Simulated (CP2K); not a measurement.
# CH3AlClO (SMILES C[O][Al][Cl]) at AM1

Aim: the vertical ionisation energy of CH3AlClO at AM1, from 2 runs. 

The calculation is run with CP2K 2026.2.

2 further runs of the same task are left out: 1 that didn't finish, 1 set aside as unsound or not needed.

**1. Starting point**

CH3AlClO: 7 atoms, total charge 0, spin state doublet. As SMILES, `C[O][Al][Cl]`. The coordinates come from a PBE0-D4/def2-TZVP relaxation. This is one conformer, not always the lowest.

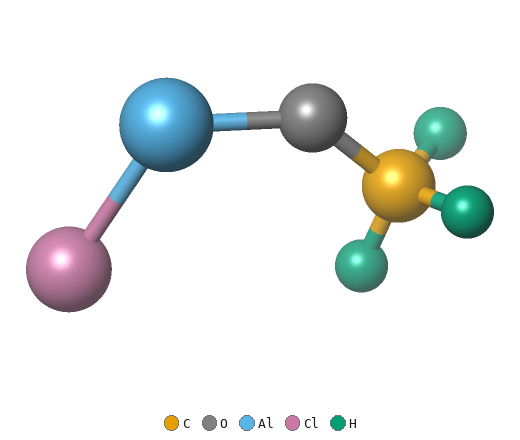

Viewed from a chosen angle; carbon amber, oxygen grey, aluminium blue, chlorine pink, hydrogen teal.

**2. A single-point energy at AM1**

The input, molecule.xyz:

```xyz
7

C      0.040800     0.884800     0.297300
O      0.872500    -0.061600    -0.318100
Al     0.754800    -1.652600    -0.837000
Cl    -1.070300    -2.695900    -0.586200
H     -0.047400     1.769900    -0.339800
H     -0.964500     0.492600     0.485800
H      0.475300     1.194800     1.252400
```

The input, qs.inp:

```
&GLOBAL
    PROJECT qs
    RUN_TYPE ENERGY
    PRINT_LEVEL MEDIUM
&END GLOBAL
&FORCE_EVAL
    METHOD Quickstep
    &DFT
        CHARGE 0
        MULTIPLICITY 2
        SPIN_POLARIZED T
        &QS
            METHOD AM1
            EPS_DEFAULT 1.0E-10
            &SE
                &COULOMB
                    CUTOFF [angstrom] 50
                    RC_RANGE [angstrom] 0
                &END COULOMB
                &EXCHANGE
                    CUTOFF [angstrom] 50
                    RC_RANGE [angstrom] 0
                &END EXCHANGE
            &END SE
        &END QS
        # cluster boundary conditions
        &POISSON
            PERIODIC NONE
            POISSON_SOLVER ANALYTIC
        &END POISSON
        # SCF settings
        &SCF
            SCF_GUESS ATOMIC
            EPS_SCF 1.0E-06
            MAX_SCF 50
            &OT ON
                MINIMIZER DIIS
                PRECONDITIONER FULL_ALL
            &END OT
            &OUTER_SCF
                EPS_SCF 1.0E-06
                MAX_SCF 10
            &END OUTER_SCF
        &END SCF
        &PRINT
            &MOMENTS
                PERIODIC F
                REFERENCE COM
                MAX_MOMENT 1
            &END MOMENTS
            &MO_CUBES
                NLUMO 1
                NHOMO -1
                WRITE_CUBE F
            &END MO_CUBES
            &HIRSHFELD OFF
            &END HIRSHFELD
        &END PRINT
    &END DFT
    &SUBSYS
        &CELL
            ABC [angstrom] 13.9 16.5 14.1
            PERIODIC NONE
        &END CELL
        &TOPOLOGY
            COORD_FILE_NAME molecule.xyz
            COORD_FILE_FORMAT XYZ
            &CENTER_COORDINATES
            &END CENTER_COORDINATES
        &END TOPOLOGY
    &END SUBSYS
&END FORCE_EVAL
```

Started as:

```
$ OMP_NUM_THREADS=1 cp2k.psmp -i qs.inp -o qs.out
```

Log:

```text
CP2K| version string:                                       CP2K version 2026.2
[...]
 GLOBAL| Method name                                                        CP2K
[...]
 GLOBAL| Run type                                                         ENERGY
[...]
                             - Atoms:                                          7
[...]
                             - Spherical basis functions:                     19
[...]
 Number of electrons:                                                         12
[...]
     1 OT DIIS     0.15E+00    0.0     0.19669387       -29.3530678570 -2.94E+01
[...]
     8 OT DIIS     0.15E+00    0.0     0.00000069       -33.6044734034 -1.03E-09
  *** SCF run converged in     8 steps ***
  Core-core repulsion energy [eV]:                           1146.61664477700242
  Core Hamiltonian energy [eV]:                             -1497.14293486563520
  Two-electron integral energy [eV]:                        -1127.79586997999559
  Electronic energy [eV]:                                   -2061.04086985563299
  Total energy [eV]:                                         -914.42422507863046
  Atomic reference energy [eV]:                               911.19926146150272
  Heat of formation [kcal/mol]:                               -74.36943364118490
[...]
 SE_DIPOLE| Moment [Debye]         -0.94215481      -1.24772834      -0.12126220
 SE_DIPOLE| Derivative [a.u.]       0.00000000       0.00000000       0.00000000
 *** WARNING in qs_scf_post_se.F:140 :: Printing of MO cube files not ***
 *** implemented for Semi-Empirical method.                           ***
 ENERGY| Total FORCE_EVAL ( QS ) energy [hartree]            -33.604473403446903
[...]
```

Run time: 0.86 s. Hardware: 1 thread of Arm Neoverse V2, shared host.

**3. The singlet cation, same level**

molecule.xyz is that of step 2.

The input, calc.inp:

```
&FORCE_EVAL
 METHOD QUICKSTEP
 &DFT
  CHARGE 1
  MULTIPLICITY 1
  &QS
   METHOD AM1
   EPS_DEFAULT 1.0E-10
   &SE
    &COULOMB
     CUTOFF [angstrom] 50
     RC_RANGE [angstrom] 0
    &END COULOMB
    &EXCHANGE
     CUTOFF [angstrom] 50
     RC_RANGE [angstrom] 0
    &END EXCHANGE
   &END SE
  &END QS
  &POISSON
   PERIODIC NONE
   POISSON_SOLVER ANALYTIC
  &END POISSON
  # self-consistent field
  &SCF
   SCF_GUESS ATOMIC
   EPS_SCF 1.0E-06
   MAX_SCF 100
   ADDED_MOS 8
   &DIAGONALIZATION
    ALGORITHM STANDARD
   &END DIAGONALIZATION
   &MIXING
    METHOD DIRECT_P_MIXING
    ALPHA 0.4
   &END MIXING
  &END SCF
  &PRINT
   &MOMENTS
    PERIODIC F
    REFERENCE COM
    MAX_MOMENT 1
   &END MOMENTS
   &MO ON
    ENERGIES T
    OCCUPATION_NUMBERS T
    NDIGITS 6
    &EACH
     QS_SCF 0
    &END EACH
    ADD_LAST NUMERIC
   &END MO
   &HIRSHFELD OFF
   &END HIRSHFELD
  &END PRINT
 &END DFT
 &SUBSYS
  # box in angstrom
  &CELL
   ABC [angstrom] 13.9 16.5 14.1
   PERIODIC NONE
  &END CELL
  &TOPOLOGY
   COORD_FILE_NAME molecule.xyz
   COORD_FILE_FORMAT XYZ
   &CENTER_COORDINATES
   &END CENTER_COORDINATES
  &END TOPOLOGY
 &END SUBSYS
&END FORCE_EVAL
&GLOBAL
 PROJECT calc
 RUN_TYPE ENERGY
 PRINT_LEVEL MEDIUM
&END GLOBAL
```

Started as:

```
$ OMP_NUM_THREADS=1 cp2k.psmp -i calc.inp -o calc.out
```

Log:

```text
CP2K| version string:                                       CP2K version 2026.2
[...]
 GLOBAL| Method name                                                        CP2K
[...]
 GLOBAL| Run type                                                         ENERGY
[...]
                             - Atoms:                                          7
[...]
                             - Spherical basis functions:                     19
[...]
 Number of electrons:                                                         22
[...]
     1 P_Mix/Diag. 0.40E+00    0.0     0.71766068       -28.5693712261 -2.86E+01
[...]
    20 DIIS/Diag.  0.19E-06    0.0     0.00000053       -33.2795122394 -1.70E-12
  *** SCF run converged in    20 steps ***
  Core-core repulsion energy [eV]:                           1146.61664477700242
  Core Hamiltonian energy [eV]:                             -1466.06933996416933
  Two-electron integral energy [eV]:                        -1172.25777383686477
  Electronic energy [eV]:                                   -2052.19822688260183
  Total energy [eV]:                                         -905.58158210559930
  Atomic reference energy [eV]:                               911.19926146150272
  Heat of formation [kcal/mol]:                               129.54677375504895
[...]
 SE_DIPOLE| Moment [Debye]         -4.55743626       0.52062971       1.72442171
 SE_DIPOLE| Derivative [a.u.]       0.00000000       0.00000000       0.00000000
 ENERGY| Total FORCE_EVAL ( QS ) energy [hartree]            -33.279512239411851
[...]
```

Run time: 0.22 s. Hardware: 1 thread of Arm Neoverse V2, shared host.

**4. What came out**

At AM1:

```
                                          quantity           value
                    doublet CH3AlClO: total energy    -33.60447 Eh
                   doublet CH3AlClO: dipole moment          1.57 D
               doublet CH3AlClO: heat of formation  -74.4 kcal/mol
                      singlet cation: total energy    -33.27951 Eh
                       singlet cation: HOMO energy       -15.94 eV
                       singlet cation: LUMO energy        -8.66 eV
                     singlet cation: HOMO–LUMO gap         7.28 eV
                 singlet cation: heat of formation  129.5 kcal/mol
vertical ionisation energy (to the singlet cation)        8.843 eV
```

The vertical ionisation energy comes to 8.84 eV (204 kcal/mol). Only the singlet of the ionised species was computed; a triplet could lie lower.
